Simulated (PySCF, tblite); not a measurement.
**C4H9GeNO2: geometry, infrared bands and NMR shifts**

Aim: predict the infrared bands and NMR shifts of C4H9GeNO2 (`C/C(CO)=N/[C](=O)[GeH3]`).

Computed with tblite 0.8.0 and PySCF 2.14.0, with density-fitted response routines of our own, on a single molecule in the gas phase. Atoms count from 0, in the outputs and in this text.

## (1) The starting structure

17 atoms, charge 0, multiplicity 1; geometry from: force field or distance geometry start.

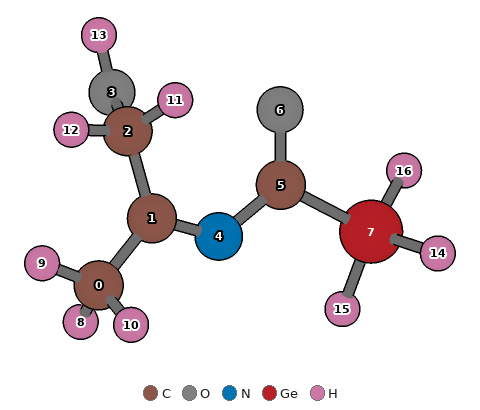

As it starts; carbon brown, oxygen grey, nitrogen blue, germanium red, hydrogen pink, atoms numbered; sticks join atoms by distance.

## (2) Geometry optimisation with GFN2-xTB

Job settings and geometry (Å):

```
{"job": {"kind": "relax", "xc": "GFN2-xTB", "basis": "xTB"}, "charge": 0, "multiplicity": 1}
C     -2.127700     0.255700    -1.126200
C     -0.928000    -0.216700    -0.395300
C     -0.935300    -1.579500     0.283600
O     -0.871000    -1.412100     1.661400
N      0.110800     0.571800    -0.341000
C      1.386900     0.364700     0.267200
O      1.704700    -0.725300     0.805500
Ge     2.696800     1.777200     0.209700
H     -2.485300     1.208200    -0.677400
H     -2.971500    -0.477100    -1.078800
H     -1.878800     0.432600    -2.191900
H     -0.101900    -2.196000    -0.091900
H     -1.884900    -2.120700     0.038000
H     -0.835600    -2.336900     2.046700
H      3.536800     1.637800    -1.081000
H      1.962800     3.143500     0.210100
H      3.614100     1.684800     1.451100
```

Started as:

```bash
$ OMP_NUM_THREADS=1 python probes_run.py task.json out
```

One launch serves the whole session: the jobs run in the order shown.

The log of the run:

```text
step      E/eV     max force
  0    -709.18322    4.165
  1    -709.40109    3.332
  2    -709.48510    0.802
  3    -709.51456    0.489
  4    -709.55816    0.509
  5    -709.58119    0.503
  6    -709.60092    0.279
  7    -709.61127    0.221
  8    -709.61804    0.267
  9    -709.62350    0.198
 10    -709.62715    0.153
 11    -709.62987    0.130
 12    -709.63284    0.152
 13    -709.63711    0.208
 14    -709.64281    0.220
 15    -709.64892    0.191
 16    -709.65426    0.201
 17    -709.65941    0.189
 18    -709.66572    0.219
 19    -709.67236    0.220
 20    -709.67769    0.206
 21    -709.68174    0.214
 22    -709.68112    0.598
 23    -709.68788    0.176
 24    -709.69136    0.127
 25    -709.70086    0.349
 26    -709.70350    0.118
 27    -709.70743    0.130
 28    -709.71196    0.217
 29    -709.71688    0.247
 30    -709.72352    0.334
 31    -709.73543    0.282
 32    -709.74355    0.556
 33    -709.76082    0.438
 34    -709.77515    0.595
 35    -709.81034    0.689
 36    -709.82438    0.408
 37    -709.83012    1.031
 38    -709.85604    0.293
 39    -709.86692    0.241
 40    -709.89272    0.684
 41    -709.90501    0.293
 42    -709.91399    0.262
 43    -709.93047    0.209
 44    -709.93726    0.238
 45    -709.95109    0.330
 46    -709.96434    0.337
 47    -709.97973    0.362
 48    -709.99476    0.253
 49    -710.00812    0.420
 50    -710.02058    0.330
 51    -710.03294    0.262
 52    -710.04992    0.368
 53    -710.06092    0.218
 54    -710.07391    0.269
 55    -710.08303    0.335
 56    -710.09177    0.280
 57    -710.10401    0.256
 58    -710.11531    0.398
 59    -710.12275    0.317
 60    -710.13021    0.209
 61    -710.13797    0.196
 62    -710.14321    0.239
 63    -710.15040    0.303
 64    -710.15804    0.347
 65    -710.16622    0.305
 66    -710.17495    0.488
 67    -710.18326    0.344
 68    -710.19551    0.327
 69    -710.20264    0.234
 70    -710.21315    0.305
 71    -710.22341    0.577
 72    -710.23763    0.357
 73    -710.25413    0.265
 74    -710.26593    0.312
 75    -710.28170    0.364
 76    -710.28386    1.005
 77    -710.30305    0.270
 78    -710.31075    0.188
 79    -710.31922    0.356
 80    -710.32611    0.418
 81    -710.33259    0.274
 82    -710.33793    0.238
 83    -710.34151    0.137
 84    -710.34444    0.245
 85    -710.34788    0.151
 86    -710.35130    0.156
 87    -710.35412    0.144
 88    -710.35615    0.127
 89    -710.35904    0.109
 90    -710.36125    0.110
 91    -710.36277    0.076
 92    -710.36367    0.088
 93    -710.36467    0.083
 94    -710.36604    0.111
 95    -710.36756    0.105
 96    -710.36888    0.170
 97    -710.37052    0.155
 98    -710.37303    0.209
 99    -710.37536    0.206
100    -710.37836    0.188
101    -710.38128    0.156
102    -710.38402    0.126
103    -710.38641    0.134
104    -710.38848    0.086
105    -710.38996    0.123
106    -710.39147    0.081
107    -710.39285    0.062
108    -710.39407    0.061
109    -710.39511    0.094
110    -710.39598    0.073
111    -710.39672    0.069
112    -710.39745    0.059
113    -710.39810    0.048
114    -710.39858    0.045
115    -710.39890    0.055
116    -710.39916    0.055
117    -710.39938    0.042
118    -710.39957    0.029
119    -710.39975    0.029
120    -710.39992    0.032
121    -710.40008    0.036
122    -710.40019    0.033
123    -710.40028    0.021
124    -710.40035    0.021
125    -710.40042    0.019
126    -710.40049    0.018
127    -710.40055    0.023
128    -710.40063    0.030
129    -710.40075    0.036
130    -710.40094    0.038
131    -710.40119    0.040
132    -710.40146    0.037
133    -710.40169    0.030
134    -710.40187    0.025
135    -710.40203    0.025
136    -710.40218    0.030
137    -710.40230    0.028
138    -710.40239    0.019
139    -710.40246    0.017
140    -710.40253    0.018
141    -710.40262    0.028
142    -710.40276    0.037
143    -710.40297    0.040
144    -710.40326    0.037
145    -710.40350    0.026
146    -710.40364    0.020
147    -710.40371    0.020
148    -710.40377    0.022
149    -710.40383    0.018
150    -710.40393    0.019
151    -710.40397    0.017
152    -710.40403    0.013
153    -710.40407    0.011
154    -710.40410    0.009
```

Hardware: 1 thread of Arm Neoverse N1, shared host.

Along the way: (not every step is listed)

| step | energy from step 0 (eV) | largest force (eV/Å) |
| --- | --- | --- |
| 0 | 0.0000 | 4.1646 |
| 1 | -0.2179 | 3.3316 |
| 2 | -0.3019 | 0.8021 |
| 3 | -0.3313 | 0.4892 |
| 4 | -0.3749 | 0.5087 |
| 5 | -0.3980 | 0.5031 |
| 6 | -0.4177 | 0.2786 |
| 7 | -0.4280 | 0.2210 |
| 8 | -0.4348 | 0.2673 |
| 22 | -0.4979 | 0.5983 |
| 36 | -0.6412 | 0.4079 |
| 50 | -0.8374 | 0.3299 |
| 64 | -0.9748 | 0.3475 |
| 78 | -1.1275 | 0.1879 |
| 92 | -1.1804 | 0.0882 |
| 106 | -1.2083 | 0.0812 |
| 120 | -1.2167 | 0.0318 |
| 134 | -1.2187 | 0.0248 |
| 148 | -1.2206 | 0.0218 |
| 149 | -1.2206 | 0.0181 |
| 150 | -1.2207 | 0.0186 |
| 151 | -1.2207 | 0.0168 |
| 152 | -1.2208 | 0.0131 |
| 153 | -1.2209 | 0.0112 |
| 154 | -1.2209 | 0.0090 |

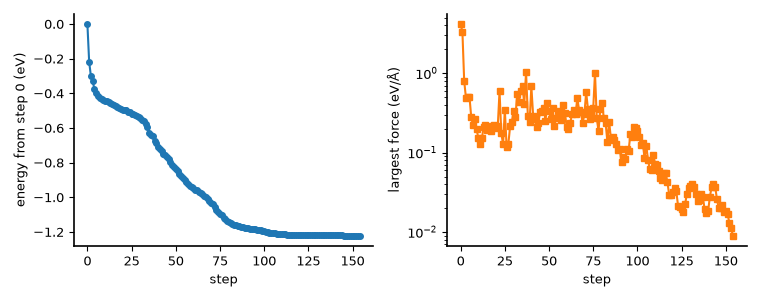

Energy and force, step by step.

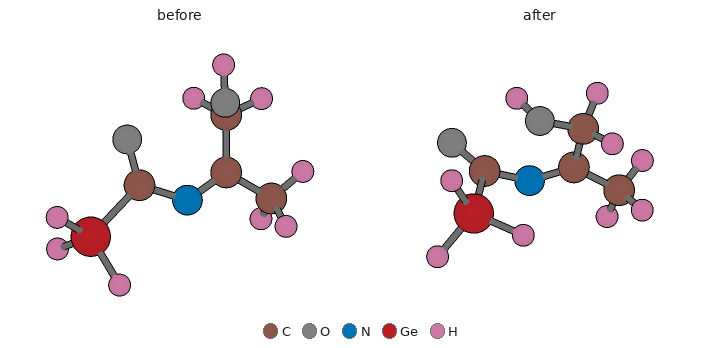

Before and after, at one scale.

Distances of close pairs at the start and the end, largest changes first:

```
   bond  before (Å)  after (Å)  change (Å)
  N4–C5       1.429      1.335      -0.094
 C5–Ge7       1.927      2.009      +0.082
Ge7–H16       1.546      1.492      -0.054
Ge7–H15       1.551      1.501      -0.050
  C1–N4       1.305      1.258      -0.048
  C5–O6       1.257      1.209      -0.047
Ge7–H14       1.546      1.502      -0.044
 O3–H13       1.002      0.965      -0.038
```

The final coordinates are the input of the step that follows.

## (3) Infrared spectrum with GFN2-xTB

Job settings and geometry (Å):

```
{"job": {"kind": "ir", "xc": "GFN2-xTB", "basis": "xTB"}, "charge": 0, "multiplicity": 1}
C     -1.957126     0.023875    -1.432393
C     -0.751601    -0.331387    -0.631705
C     -0.971114    -0.898857     0.761529
O      0.191674    -0.841503     1.545655
N      0.409169    -0.135963    -1.074658
C      1.608249    -0.201592    -0.491879
O      2.450194    -1.056818    -0.641711
Ge     1.955396     1.410741     0.655687
H     -2.539171     0.783514    -0.913187
H     -2.590895    -0.851590    -1.562976
H     -1.658202     0.402735    -2.404926
H     -1.363963    -1.922172     0.687766
H     -1.714662    -0.281651     1.275219
H      0.782322    -1.569087     1.317418
H      2.911025     2.386306     0.029478
H      0.669946     2.136642     0.929051
H      2.561762     0.958835     1.941722
```

The log of the run:

```text
mode    cm-1     km/mol
  1      75.2      3.89
  2      81.5      3.46
  3      98.4      2.03
  4     112.7      1.94
  5     123.4      3.95
  6     139.8      0.29
  7     232.8      3.00
  8     288.3      8.81
  9     319.3      7.96
 10     366.8     39.70
 11     394.3    128.94
 12     422.3     12.42
 13     446.8     65.52
 14     492.6     54.09
 15     570.9     48.03
 16     607.9      5.11
 17     675.4    109.36
 18     747.9    431.31
 19     828.4    114.98
 20     841.8     37.12
 21     855.5     88.83
 22     893.4     10.38
 23     961.6     14.04
 24    1017.1     19.47
 25    1090.4     62.53
 26    1135.4     15.38
 27    1155.6     19.73
 28    1195.5     45.51
 29    1285.2     41.19
 30    1312.0     14.83
 31    1385.2     28.63
 32    1432.2      3.28
 33    1455.4      9.90
 34    1457.3     10.20
 35    1706.7    236.08
 36    1774.7    290.40
 37    1931.8    140.50
 38    2022.5    502.58
 39    2079.8    427.60
 40    2887.1     41.06
 41    2958.4     11.98
 42    3013.4      9.94
 43    3026.3     14.55
 44    3067.5      6.78
 45    3526.3     26.17
```

Hardware: 1 thread of Arm Neoverse N1, shared host.

The strongest bands and the atoms that carry them (share of the mass-weighted mode):

```
cm⁻¹  km/mol                         atoms
 394   128.9   H13 36 %, C1 14 %, H14 13 %
 748   431.3  H15 32 %, H16 29 %, H14 20 %
 828   115.0  H15 53 %, H16 26 %, H14 15 %
1707   236.1     C5 45 %, O6 30 %, C1 17 %
1775   290.4     N4 38 %, C1 37 %, C5 17 %
1932   140.5  H14 44 %, H15 43 %, H16 12 %
2022   502.6            H14 51 %, H15 46 %
2080   427.6                      H16 86 %
```

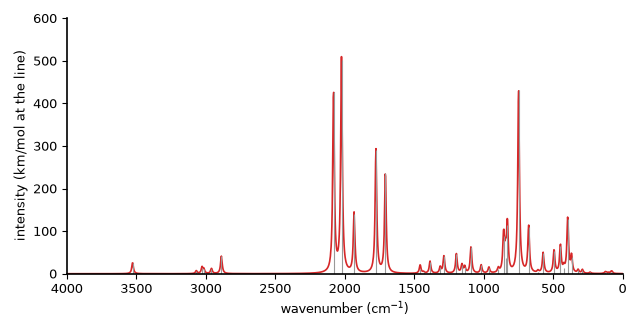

The infrared spectrum from these modes, unscaled. Lines are broadened to a width of 14 cm⁻¹ (Lorentzian).

## (4) NMR shieldings: PBE0/pcSseg-1

Same as in step 3 but for these lines:

```diff
@@ -1,2 +1,2 @@
-{"job": {"kind": "ir", "xc": "GFN2-xTB", "basis": "xTB"}, "charge": 0, "multiplicity": 1}
+{"job": {"kind": "nmr", "xc": "PBE0", "basis": "pcSseg-1"}, "charge": 0, "multiplicity": 1}
 C     -1.957126     0.023875    -1.432393
```

With the program's defaults for keys left out, this is: GIAO PBE0/pcSseg-1 NMR shielding, non-relativistic, gas phase.

The log of the run:

```text
coarse grid: 65864 points
cycle   1  E = -2438.8571757160  dE =  5.972e-01  |g| = 1.275e+00  |ddm| = 3.839e+00
cycle   2  E = -2438.1459102427  dE =  7.113e-01  |g| = 2.233e+00  |ddm| = 2.643e+00
cycle   3  E = -2439.0282147024  dE = -8.823e-01  |g| = 5.084e-01  |ddm| = 2.269e+00
cycle   4  E = -2439.0734650755  dE = -4.525e-02  |g| = 1.492e-01  |ddm| = 4.653e-01
cycle   5  E = -2439.0762148708  dE = -2.750e-03  |g| = 7.422e-02  |ddm| = 1.441e-01
cycle   6  E = -2439.0772608201  dE = -1.046e-03  |g| = 2.000e-02  |ddm| = 6.697e-02
cycle   7  E = -2439.0773429307  dE = -8.211e-05  |g| = 5.813e-03  |ddm| = 1.917e-02
cycle   8  E = -2439.0773495148  dE = -6.584e-06  |g| = 1.430e-03  |ddm| = 5.155e-03
final grid: 139632 points
cycle   9  E = -2439.0774239617  dE =  4.734e-07  |g| = 2.375e-03  |ddm| = 3.844e-03
cycle  10  E = -2439.0774212233  dE =  2.738e-06  |g| = 4.535e-03  |ddm| = 5.075e-03
cycle  11  E = -2439.0774249030  dE = -3.680e-06  |g| = 5.583e-04  |ddm| = 3.467e-03
cycle  12  E = -2439.0774249531  dE = -5.014e-08  |g| = 5.817e-05  |ddm| = 4.013e-04
cycle  13  E = -2439.0774249538  dE = -6.517e-10  |g| = 2.144e-05  |ddm| = 5.960e-05
converged SCF energy = -2439.0774249538

GIAO shielding tensors (ppm)
atom      isotropic    diamagn.    paramagn.     s11        s22        s33       span
  0 C      164.268     248.656     -84.388    147.528    155.019    190.257     42.728
  1 C       27.747     260.208    -232.461    -28.972     -5.670    117.882    146.854
  2 C      115.841     245.747    -129.905     87.170    105.015    155.339     68.169
  3 O      279.622     392.152    -112.530    214.368    299.737    324.760    110.392
  4 N     -112.784     336.925    -449.709   -292.129   -134.502     88.279    380.409
  5 C       -0.547     251.278    -251.825    -87.116      5.999     79.476    166.592
  6 O     -169.268     400.470    -569.738   -605.464   -220.703    318.363    923.827
  7 Ge    1561.769    2756.635   -1194.866   1453.119   1558.364   1673.823    220.704
  8 H       29.849      29.256       0.593     26.402     28.323     34.823      8.421
  9 H       29.814      28.179       1.635     26.267     28.175     35.000      8.733
 10 H       29.430      28.962       0.467     25.376     27.942     34.971      9.595
 11 H       27.030      29.687      -2.657     22.572     26.794     31.724      9.153
 12 H       27.398      30.101      -2.702     22.904     27.421     31.871      8.968
 13 H       30.831      33.796      -2.965     24.809     26.371     41.313     16.503
 14 H       27.567      28.893      -1.326     21.704     22.141     38.856     17.153
 15 H       28.107      30.550      -2.443     21.384     25.107     37.831     16.446
 16 H       27.809      29.676      -1.867     21.664     23.733     38.029     16.365
```

Wall time 76 s (1 thread of Arm Neoverse N1, shared host); peak memory 1 GiB.

Shifts follow as δ = σ(reference) − σ, with reference shieldings (ppm) from runs at the same level and on the same kind of geometry: 1H TMS 31.72, 13C TMS 186.9, 15N NH3 267.7, 17O H2O 336.1, 73Ge GeMe4 1331. The references are single molecules in the gas phase, so shifts against H2O, NH3, PH3, H3PO4 or CFCl3 are not on the usual liquid scales and can be off by tens of ppm. Atoms listed in one row are averaged.

```
        atoms                          environment  σ (ppm)  δ (ppm)
           C5                      carbonyl carbon     -0.5    187.5
           C1                           C=N carbon     27.7    159.2
           C2                  sp3 CH2 bonded to O    115.8     71.1
           C0                        methyl carbon    164.3     22.7
     H11, H12   hydrogen on an sp3 CH2 bonded to O    27.21     4.50
H14, H15, H16  hydrogen on a germanium bonded to C    27.83     3.89
  H8, H9, H10          hydrogen on a methyl carbon    29.70     2.02
          H13        hydrogen on an alcohol oxygen    30.83     0.89
           O6           amide-type carbonyl oxygen   -169.3    505.3
           O3                       alcohol oxygen    279.6     56.5
           N4                       imine nitrogen   -112.8    380.5
          Ge7           germanium bonded to C, 3 H     1562     -231
```

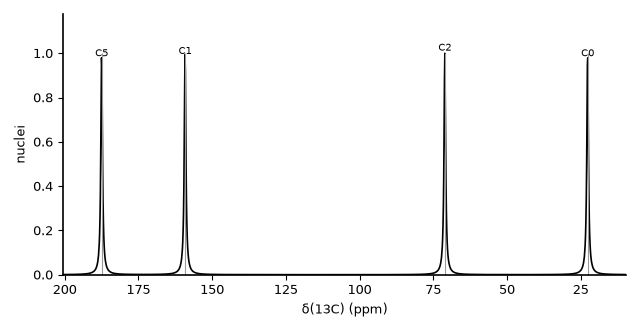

13C lines at the computed shifts, without couplings. Lines are broadened to a width of 0.66 ppm (Lorentzian).

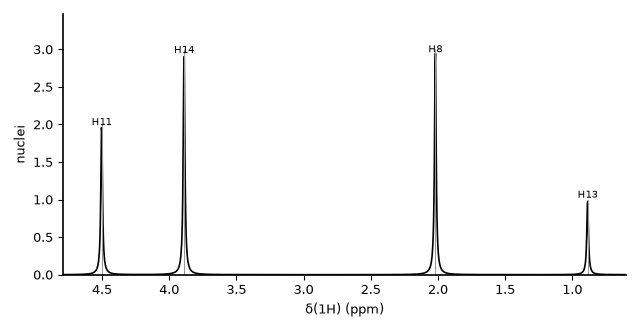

1H lines at the computed shifts, without couplings. Lines are broadened to a width of 0.01 ppm (Lorentzian).

The run also stored atomic charges by several schemes (e):

```
atoms  Mulliken    IAO  Hirshfeld  ESP fit
   C0     -0.19  -0.45      -0.11    -0.66
   C1     -0.07   0.19       0.11     0.54
   C2      0.14  -0.09       0.01     0.10
   O3     -0.44  -0.52      -0.18    -0.58
   N4     -0.35  -0.25      -0.13    -0.54
   C5      0.14   0.24       0.09     0.58
   O6     -0.39  -0.46      -0.28    -0.50
  Ge7      0.27   0.43       0.27     0.05
```

IAO charges:

C0 -0.45; C1 0.19; C2 -0.09; O3 -0.52; N4 -0.25; C5 0.24; O6 -0.46; Ge7 0.43; H8 0.16; H9 0.16; H10 0.18; H11 0.15; H12 0.17; H13 0.37; H14 -0.09; H15 -0.10; H16 -0.08

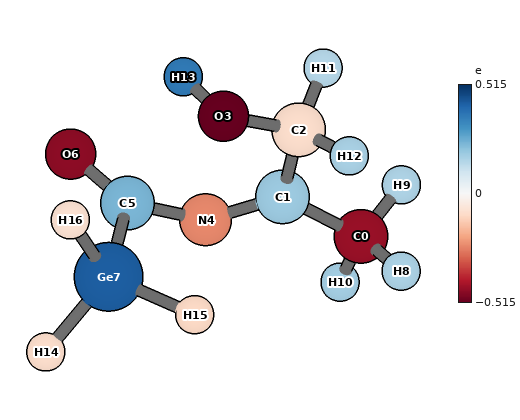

IAO charges, as colours on the atoms.

Mayer bond orders: C0–C1 1.03, C1–C2 0.94, C2–O3 0.95, C1–N4 1.88, N4–C5 1.06, C5–O6 1.90, C5–Ge7 0.80.

Orbitals, density, ELF and potential are computed afterwards from the orbital file.

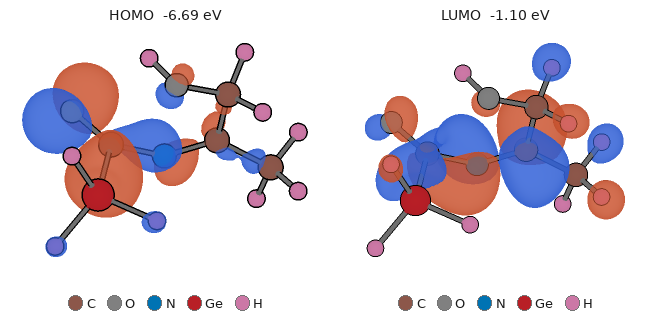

PBE0/pcSseg-1 orbitals near the gap, drawn at the value that encloses 70 % of each; the two colours are the two signs.

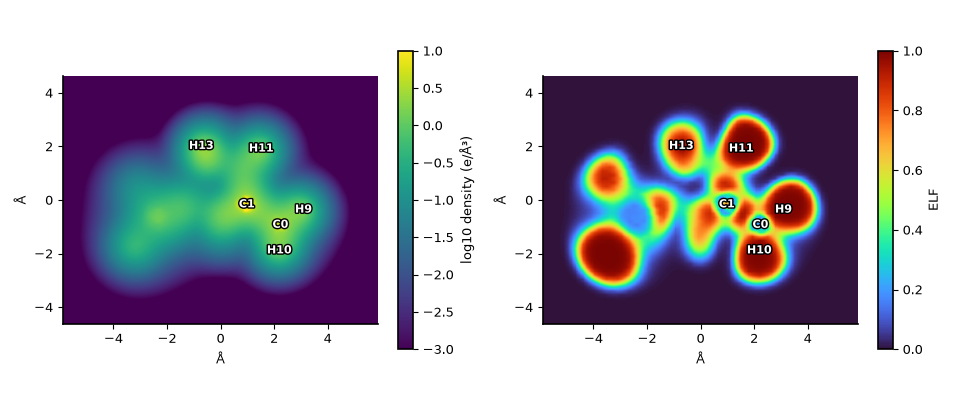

Density (left) and ELF (right) in a plane through or near 6 of the atoms.

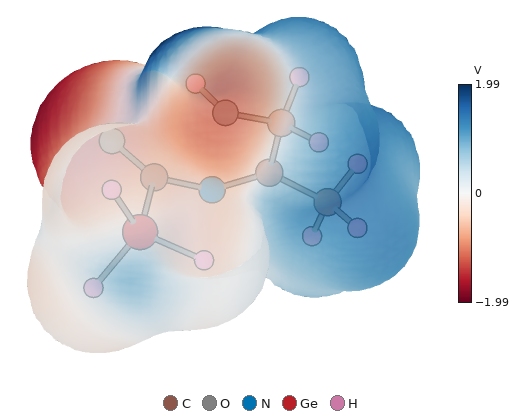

Electrostatic potential on the surface of density 0.002 e/bohr³; red is low, blue high. It runs from -1.83 V near O6 to 1.99 V near H13.

## (5) Outcome

```
                                                              quantity                         value
                             strongest single infrared mode (GFN2-xTB)         2022 cm⁻¹, 503 km/mol
                                          zero-point energy (GFN2-xTB)                 75.0 kcal/mol
                                13C shifts against TMS (PBE0/pcSseg-1)  187.5, 159.2, 71.1, 22.7 ppm
1H shifts against TMS (PBE0/pcSseg-1, means over atoms taken as alike)    4.50, 3.89, 2.02, 0.89 ppm
                                17O shifts against H2O (PBE0/pcSseg-1)               505.3, 56.5 ppm
                                15N shifts against NH3 (PBE0/pcSseg-1)                     380.5 ppm
                             73Ge shifts against GeMe4 (PBE0/pcSseg-1)                      -231 ppm
                                 surface potential, least and greatest            -1.83 V and 1.99 V
```

Relaxing lowered the energy by 1.221 eV in 154 steps; the close pair that moved most is N4–C5, from 1.429 to 1.335 Å. No mode is imaginary among the 45: a minimum at this level. The strongest single mode, at 2022 cm⁻¹, moves mainly H14 and H15. Unscaled tight-binding wavenumbers are off by several per cent, some by more. Its intensities can rank the bands wrongly. H11, H12 (mean) (hydrogen on an sp3 CH2 bonded to O) lies farthest downfield among hydrogen, at 4.50 ppm; its carbon carries O, an electronegative neighbour. At PBE0/pcSseg-1: The widest tensor belongs to O6: span 924 ppm, with a paramagnetic part of -570 ppm. At PBE0/pcSseg-1, counted by nearest atom on the grid, the HOMO lies on O6 48 %; C5 13 %, the LUMO on C1 36 %; N4 26 %. Spin-orbit coupling is left out, which matters for shieldings and couplings at and beside the heavy atoms.
